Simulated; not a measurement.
Single-point calculation, with input and output: SrNi$_{3}$

SrNi$_{3}$ (Pm-3m, 4 atoms in the cell), computed with DFT PBE, scalar-relativistic, plane waves, PAW, spin-polarised.

The structure was made by swapping elements on the sites of another compound; it need not be a known phase. It belongs to a series of runs on one base structure; here: Cu3Au (L1_2) type (Pm-3m, No. 221). Figures and captions count atoms from 1; the log counts them from 0 in places.

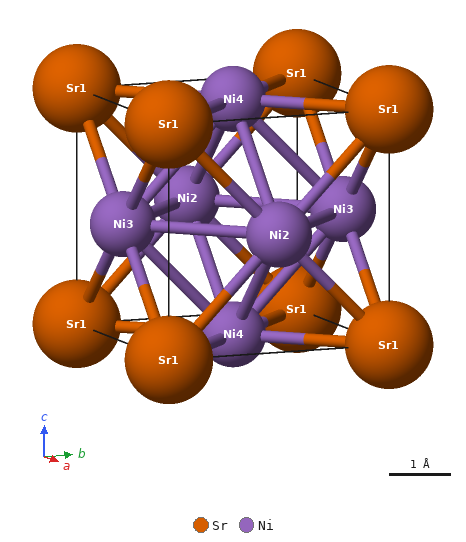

**Figure 1.** The input geometry (ball-and-stick view of the cell of the calculation, seen slightly off an axis; atoms are numbered from 1 in the order of the input). Near neighbours in the crystal (not all of them lie inside the picture): Sr has 12 Ni at 2.77 Å; Ni has 8 Ni at 2.77 Å and 4 Sr at 2.77 Å.

## Key numbers

| quantity | value |
| --- | --- |
| outcome | converged |
| space group (tolerance 0.01 Å) | Pm-3m (221) |
| electrons treated | 64 |
| free energy | −21061.5211 eV |
| Fermi energy | 14.087 eV |
| gap on the k-point mesh | none (metallic) |
| net moment of the cell | 1.06 μB |
| integrated absolute moment | 1.26 μB |
| pressure | 4.91 GPa |
| largest force (length of the vector) | under 0.001 eV/Å |
| hardware | 1 thread of Intel Xeon (Granite Rapids), 192 GiB of memory available, shared host |
| wall time | 4.4 s |
| peak memory | 0.43 GiB |

## Input file
```yaml
crystal:
  lattice:
    - [3.9228574739, 0.0, 0.0]
    - [0.0, 3.9228574739, 0.0]
    - [0.0, 0.0, 3.9228574739]
  atoms:
    - { symbol: Sr, position: [0.0, 0.0, 0.0] }
    - { symbol: Ni, position: [0.0, 0.5, 0.5], spin: 2.0 }
    - { symbol: Ni, position: [0.5, 0.0, 0.5], spin: 2.0 }
    - { symbol: Ni, position: [0.5, 0.5, 0.0], spin: 2.0 }
basis:
  ecutwfc: 420
kpoints:
  mp_grid: { grid: [6, 6, 6] }
hamiltonian:
  xc: pbe
scf:
  occupations: { method: gaussian, width: 0.1 }
  lower_state_search: "off"
output:
  forces: true
  stress: true
  eigenvalues: true
  populations: true
magnetization:
  spin_polarized: true
```

Launch command:
```bash
dft run input.yaml --threads 1 --pin off --max-ram 2560MiB --backend cpu --events-out ev --progress --plain --runs-dir out
```

## Output
```
Engine: dft, x86_64-unknown-linux-gnu
Pseudopotentials: kind: paw
Pseudopotential: Sr, paw, valence charge 10, recommended cutoff 420 eV (normal), Sr.paw
Pseudopotential: Ni, paw, valence charge 18, recommended cutoff 420 eV (normal), Ni.paw
Functional definition: PBE
  parameter kappa = 0.804
  parameter beta = 0.06672455060314922
  exchange = pbe_x(kappa = kappa, mu = beta*pi^2/3)
  correlation = pbe_c(beta = beta)
Crystal: 4 atoms, lattice volume = 60.368 Å³
Basis set: ecut = 420 eV, 1189 PW (Γ), exchange–correlation on 54×54×54 points (8 copies of the dense FFT grid, shifted against one another)
Bands: 42, of which v1, the nominal top of the filled ones, is band 32 counted from 1 (31 counted from 0)
Symmetry: 48 space group operations
Space group: Pm-3m (ITA 221), of the structure as read, at distance tolerance 3.9e-5 Å
Magnetic group: BNS 221.92 (UNI 1594), of the structure as read, at distance tolerance 3.9e-5 Å
k-points: 20 of 216
Non-local potential: Sr, projectors of the file, l = 0: 3, l = 1: 2, l = 2: 2
Non-local potential: Ni, projectors of the file, l = 0: 3, l = 1: 2, l = 2: 3, l = 3: 1
PAW form: soft (Blöchl's): semilocal exchange-correlation on the pseudo side does not see the compensation charge
PAW one-centre angular grid: Sr, 110 points (default); XC on 64 Gauss nodes
PAW one-centre angular grid: Ni, 590 points (default); XC on 64 Gauss nodes
Initial density: superposition of atomic densities (chi_scale 0.1, normalization cell, long waves kept (reshape's long-wave potential 0.00 eV rms))
Starting moments: Σ|m| = 6 μB on 3 of 4 sites
Initial wavefunctions: pseudopotential atomic-orbital guess
Functional: x = pbe(κ = 0.804, μ = 0.2195149727645171), c = pbe(β = 0.06672455060314922)
SCF iter   1: F=—  HF=-21060.372710 eV  |F-HF|=—  |Δ(HF+E_count)|=         —  Δρ=1.46e-1 (↑1.46e-1 ↓9.34e-2)  dr2=2.46e0  dr2_m=7.57e0  M=1.684 μB ∫|m|=2.917 μB  β_m=0.30  ethr=3.10e-3  ⟨swp⟩=7.5  Hψ=7791  notcnv=0  defer=10
Mixer restart at iter 1: flushing history
preconditioner: auto → Kerker (q_TF=auto, 2.755 Å⁻¹)  [metal: Δε(μ)=0.026 eV  Ē_g=9.291 eV  σ=0.100 eV  W_gap=0.14  n_scr=18 (ndim 8)  ℏωp=29.5 eV  f_vac=0.000  D(μ)=5.21/eV (n_scr^D=80)]
spin=Collinear: Kerker preconditioning applied to the charge; magnetization (m = ρ↑ − ρ↓) channel mixes plain (no charge-response kernel on spin).
spin-set hold released at iteration 1 (the charge has settled, or the pull on large starting moments outlasts its swing): the magnetisation degrees of freedom join the quasi-Newton model from the next iteration; the mixer history was flushed
SCF iter   2: F=—  HF=-21060.739876 eV  |F-HF|=—  |Δ(HF+E_count)|=   3.67e-1  Δρ=1.21e-1 (↑7.68e-2 ↓1.21e-1)  dr2=8.82e-1  dr2_m=5.32e0  M=1.489 μB ∫|m|=2.318 μB  β_m=0.65  ethr=3.10e-3  ⟨swp⟩=2.3  Hψ=2691  notcnv=0  defer=154
SCF iter   3: F=—  HF=-21061.517173 eV  |F-HF|=—  |Δ(HF+E_count)|=   7.77e-1  Δρ=6.22e-2 (↑6.22e-2 ↓2.14e-2)  dr2=9.14e-1  dr2_m=8.82e-1  M=1.488 μB ∫|m|=2.167 μB  β_m=0.80  ethr=1.38e-3  ⟨swp⟩=2.8  Hψ=2984  notcnv=0  defer=146
SCF iter   4: F=—  HF=-21061.562259 eV  |F-HF|=—  |Δ(HF+E_count)|=   4.51e-2  Δρ=2.86e-2 (↑4.71e-3 ↓2.86e-2)  dr2=4.31e-1  dr2_m=8.63e-2  M=1.000 μB ∫|m|=1.348 μB  β_m=0.80  ethr=1.38e-3  ⟨swp⟩=2.6  Hψ=2775  notcnv=0  defer=157
SCF iter   5: F=—  HF=-21061.518910 eV  |F-HF|=—  |Δ(HF+E_count)|=   4.33e-2  Δρ=3.82e-3 (↑3.78e-3 ↓3.82e-3)  dr2=1.87e-2  dr2_m=4.58e-4  M=1.067 μB ∫|m|=1.336 μB  β_m=0.90  ethr=6.73e-4  ⟨swp⟩=2.0  Hψ=2279  notcnv=0  defer=157
SCF iter   6: F=—  HF=-21061.522798 eV  |F-HF|=—  |Δ(HF+E_count)|=   3.89e-3  Δρ=3.68e-3 (↑3.68e-3 ↓3.44e-3)  dr2=1.96e-2  dr2_m=5.51e-5  M=1.096 μB ∫|m|=1.326 μB  β_m=0.95  ethr=2.92e-5  ⟨swp⟩=1.0  Hψ=1926  notcnv=0  defer=157
SCF iter   7: F=—  HF=-21061.520944 eV  |F-HF|=—  |Δ(HF+E_count)|=   1.85e-3  Δρ=1.23e-3 (↑7.19e-4 ↓1.23e-3)  dr2=1.85e-4  dr2_m=4.86e-4  M=1.074 μB ∫|m|=1.280 μB  β_m=0.98  ethr=2.92e-5  ⟨swp⟩=1.6  Hψ=1673  notcnv=0  defer=157
SCF iter   8: F=—  HF=-21061.521060 eV  |F-HF|=—  |Δ(HF+E_count)|=   1.16e-4  Δρ=6.42e-4 (↑1.14e-4 ↓6.42e-4)  dr2=1.56e-4  dr2_m=5.60e-5  M=1.065 μB ∫|m|=1.263 μB  β_m=0.99  ethr=2.89e-7  ⟨swp⟩=2.0  Hψ=2151  notcnv=0  defer=157
SCF iter   9: F=—  HF=-21061.521055 eV  |F-HF|=—  |Δ(HF+E_count)|=   5.46e-6  Δρ=3.20e-5 (↑1.53e-5 ↓3.20e-5)  dr2=6.06e-7  dr2_m=1.72e-7  M=1.064 μB ∫|m|=1.260 μB  β_m=0.99  ethr=2.44e-7  ⟨swp⟩=1.9  Hψ=1773  notcnv=0  defer=157
SCF iter  10: F=—  HF=-21061.521054 eV  |F-HF|=—  |Δ(HF+E_count)|=   6.88e-7  Δρ=1.03e-5 (↑4.44e-6 ↓1.03e-5)  dr2=1.18e-7  dr2_m=8.21e-9  M=1.064 μB ∫|m|=1.260 μB  β_m=1.00  ethr=1.56e-10  ⟨swp⟩=11.4  Hψ=9380  notcnv=0
SCF iter  11: F=-21061.521054 eV  HF=-21061.521054 eV  |F-HF|=1.50e-8  |Δ(HF+E_count)|=   1.73e-8  Δρ=3.14e-6 (↑2.29e-6 ↓3.14e-6)  dr2=1.34e-8  dr2_m=2.36e-10  M=1.064 μB ∫|m|=1.260 μB  ethr=1.56e-10  ⟨swp⟩=4.2  Hψ=4984  notcnv=0
SCF 1 converged in 11 iterations: F = -21061.521054 eV  dr2 = 1.34e-8
  greatest PAW one-centre occupation: 1.001 electrons in one spin orbital (limit 2), on the Ni atom at site 3 (counted from 0), in its partial waves of l = 1
```

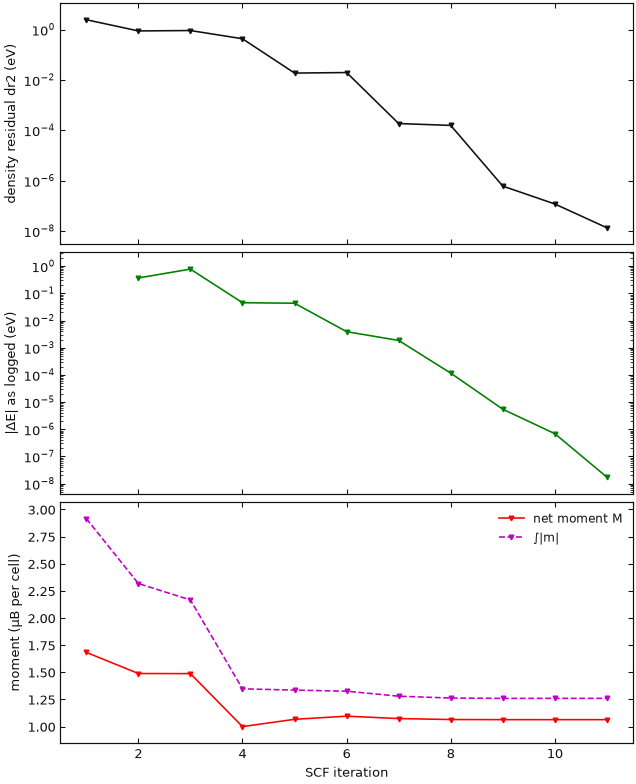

**Figure 2.** Convergence of the self-consistent field: density residual dr2, size of the energy change and magnetic moment against the SCF iteration. The residual falls almost steadily, with no more than small rises. The net moment goes from 1.7 to 1.1 μB per cell.

```
SCF converged after 11 iterations
Magnetization: 1.0637 μB (32.5318 up, 31.4682 down)
Absolute magnetization: 1.2607 μB (∫|ρ↑−ρ↓|, with the PAW one-centre terms)
Spin contamination: 0.0156 ħ² per cell (⟨S²⟩ above its minimum at these occupations)
Per-site moments (μB) at R_I (Å): [(-0.019886604410907314, 1.1442251375869958), (0.38303747382642545, 1.1442251375869958), (0.38303747382642617, 1.1442251375869958), (0.3830374738264258, 1.1442251375869958)]
Free energy (F): -21061.521054 eV
Harris-Foulkes:  -21061.521054 eV  (|F-HF|=1.50e-8)
Internal energy: -21061.497069 eV  (E = F + TS)
E sigma→0 (E₀):  -21061.509061 eV
Entropy (-TS):   -0.023985 eV (-5.996 meV/atom)
Fermi energy:    14.087414 eV
--- Per-component energies (eV) ---
  E_band       = -1054.822168
  E_kinetic    = 1104.434109
  E_local      = -12752.569784  (includes V_loc(G=0)·N_el)
  E_nonlocal   = 2129.517482
  E_hartree    = 5302.159024
  E_xc         = -426.551320
  E_vxc        = -488.497818  (∫ρ·V_xc dr)
  E_paw        = -7603.059369  (= ΣΔE_a)
  E_vpaw       = -1652.011805  (= ΣTr[D̂ρ^β])
  E_aug_tail   = 0.001463  (compensation charges beyond the density's cutoff)
  E_ewald      = -8815.428675
  E_smearing   = -0.023985  (= −TS)
  E_closure    = -0.000000  (closes the sum)
  Σ components = -21061.521054   (vs F -21061.521054, Δ=0.00e0)
--- Forces (eV/Å), atoms counted from 1 ---
  atom   1  Sr    -0.00000000     0.00000000    -0.00000000
  atom   2  Ni     0.00000000    -0.00000000     0.00000000
  atom   3  Ni     0.00000000    -0.00000000    -0.00000000
  atom   4  Ni     0.00000000    -0.00000000    -0.00000000
  max |Σ_I F_I| component: 1.90e-28 eV/Å
--- Stress (GPa, compression-positive) ---
        4.912544       0.000000       0.000000
       -0.000000       4.912544       0.000000
        0.000000       0.000000       4.912544
  P = ⅓ Tr σ = 4.9125 GPa (49.125 kbar)
--- Band table (eV; the first three rows and the last of 40) ---
  k-point 0 ↑: bands = ["-88.6101", "-88.6030", "-88.6030", "-49.0884", "-49.0884", "-49.0884", "-48.9821", "-48.9821", "-48.9821", "-48.9808", "-48.9808", "-48.9808", "-19.3825", "-1.5771", "-1.5771", "-1.5771", "7.7850", "10.8707", "10.8707", "11.5064", "11.5064", "11.5064", "11.5167", "12.8858", "12.8858", "12.8858", "13.5247", "13.5247", "13.7472", "13.8154", "13.8154", "13.8154", "17.4182", "17.4182", "17.6211", "17.6211", "17.6211", "21.7847", "21.7847", "21.7847", "24.3570", "24.3570"]
  k-point 1 ↑: bands = ["-88.6097", "-88.6034", "-88.6029", "-49.0879", "-49.0879", "-49.0874", "-48.9833", "-48.9823", "-48.9823", "-48.9811", "-48.9811", "-48.9809", "-19.3760", "-1.7027", "-1.5765", "-1.5765", "8.1614", "11.0476", "11.0551", "11.5779", "11.6083", "11.6153", "11.6153", "12.8139", "12.9517", "12.9517", "13.4501", "13.5264", "13.5685", "13.5685", "13.6635", "13.8156", "15.6179", "17.3816", "17.5262", "17.5262", "18.9383", "21.4599", "21.4599", "21.7548", "22.9018", "24.9564"]
  k-point 2 ↑: bands = ["-88.6086", "-88.6045", "-88.6029", "-49.0867", "-49.0867", "-49.0852", "-48.9858", "-48.9832", "-48.9832", "-48.9814", "-48.9814", "-48.9810", "-19.3630", "-1.9393", "-1.5753", "-1.5753", "9.1521", "11.2264", "11.4863", "11.7557", "11.8516", "11.9290", "11.9290", "12.6350", "12.9825", "12.9825", "13.1441", "13.1441", "13.2668", "13.3714", "13.5761", "13.8160", "13.8366", "17.1122", "17.1122", "17.2868", "20.2222", "21.3849", "21.6946", "21.7855", "21.7855", "24.7688"]
  k-point 19 ↓: bands = ["-88.1390", "-88.1390", "-88.1390", "-48.5915", "-48.5855", "-48.5855", "-48.5855", "-48.5476", "-48.5476", "-48.5476", "-48.5365", "-48.5365", "-19.3366", "-1.8748", "-1.8748", "-1.8748", "10.8164", "10.8164", "10.8164", "12.1063", "12.8907", "12.8907", "12.8907", "13.1830", "13.1830", "13.1830", "13.3777", "13.3777", "13.8619", "14.2263", "14.2263", "14.2263", "16.2656", "16.2656", "16.2656", "16.7802", "16.7802", "16.7802", "22.6447", "22.6447", "24.7965", "26.5432"]
--- Löwdin populations: 4 sites ---
  site symbol       q [e]    m [muB]
     0     Sr      8.7269     0.0270
     1     Ni     18.0460     0.3725
     2     Ni     18.0460     0.3725
     3     Ni     18.0460     0.3725
  spilling = 0.017735 (of n_electrons = 64.000000)
```

## File populations.tsv
```
# site	symbol	l	j	q_up	q_dn
# orbitals = lowdin
# n_electrons = 64.000000
# spilling = 0.017735
0	Sr	0_4S	-	0.976203	0.975918
0	Sr	0_5S	-	0.422235	0.394952
0	Sr	1_4P	-	2.978494	2.979074
1	Ni	0_3S	-	0.997749	0.997751
1	Ni	0_4S	-	0.504556	0.512125
1	Ni	1_3P	-	2.998995	2.998847
1	Ni	2_3D	-	4.707967	4.328032
2	Ni	0_3S	-	0.997749	0.997751
2	Ni	0_4S	-	0.504556	0.512125
2	Ni	1_3P	-	2.998995	2.998847
2	Ni	2_3D	-	4.707967	4.328032
3	Ni	0_3S	-	0.997749	0.997751
3	Ni	0_4S	-	0.504556	0.512125
3	Ni	1_3P	-	2.998995	2.998847
3	Ni	2_3D	-	4.707967	4.328032
```

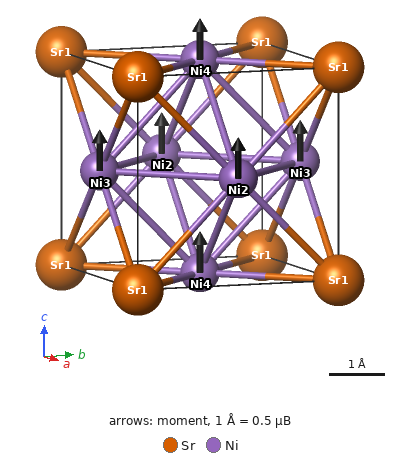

**Figure 3.** Magnetic moments of the sites as black arrows (ball-and-stick view of the cell of the calculation, seen slightly off an axis; atoms are numbered from 1 in the order of the input); small moments hardly show. The run is collinear, so the axis drawn is arbitrary. Site moments: all 3 Ni atoms (0.38 μB). They are counted near the atoms and needn't add up to the moment of the cell.

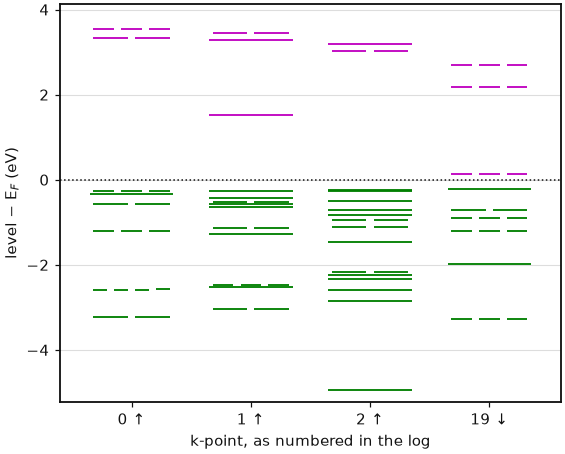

**Figure 4.** Kohn–Sham levels near the Fermi level (dotted) at the few k-points that the log prints; levels within 0.02 eV of each other stand side by side. The system is metallic on the full mesh.
